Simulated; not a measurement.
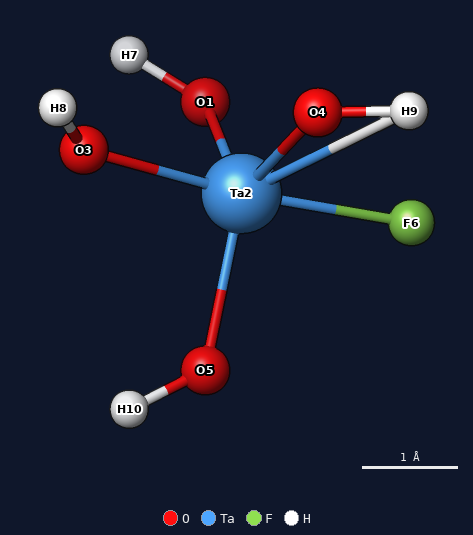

**Figure 1.** The structure (ball-and-stick view, seen at an oblique angle; atoms are numbered from 1 in the order of the input). Sticks mark near contacts. Bond lengths as drawn: F–Ta 1.90 Å, H–O 0.96 Å, H–Ta 2.51 Å and O–Ta 1.90 to 1.93 Å.

## Single-point calculation, with input and output: TaH4O4F

- system: TaH4O4F
- method: RKS rPW86-PBE-d3bjatm/x2c-TZVPPall

The geometry comes from this level: PBE0-D4/def2-TZVP.

Input file
```yaml
crystal:
  periodic: [false, false, false]
  atoms:
    - {symbol: O, position_ang: [-1.476331, -0.563127, -1.195864]}
    - {symbol: Ta, position_ang: [-0.185573, 0.244741, -0.055310]}
    - {symbol: O, position_ang: [1.016666, -1.236081, -0.149401]}
    - {symbol: O, position_ang: [-0.162663, -0.078551, 1.847630]}
    - {symbol: O, position_ang: [1.029817, 1.451544, -0.883704]}
    - {symbol: F, position_ang: [-1.377916, 1.662640, 0.365539]}
    - {symbol: H, position_ang: [-1.397355, -1.427975, -1.600283]}
    - {symbol: H, position_ang: [1.424251, -1.838324, 0.470483]}
    - {symbol: H, position_ang: [-0.698208, 0.503346, 2.393260]}
    - {symbol: H, position_ang: [1.910410, 1.230387, -1.189350]}
basis:
  gaussian: {orbitals: x2c-TZVPPall}
hamiltonian: {xc: {name: rPW86-PBE}, dispersion: d3bjatm}
accuracy: high
scf: {max_iter: 3}
output: {forces: true}
```

Launched with:
```bash
dft run in.yaml --threads 2 --pin off --events-out ev --progress --plain --max-ram 32768MiB --backend cuda --devices 0, --max-vram 18GiB
```

What the program printed
```
Error: invalid value for `basis.gaussian`: such a run doesn't read scf.max_iter; remove what it names
```

Outcome

- outcome: refused by the program
- hardware: 2 CPU threads, shared host

What went wrong

The input was spoiled on purpose: key. The program refused the input: “invalid value for `basis.gaussian`: such a run doesn't read scf.max_iter; remove what it names”

Run time: the run behind this (10 atoms in its input) lasted 0.05 s of wall time on one NVIDIA H100 GPU, with 2 threads of AMD EPYC 7R13. The machine and GPU were shared with other jobs. The program was a development build.
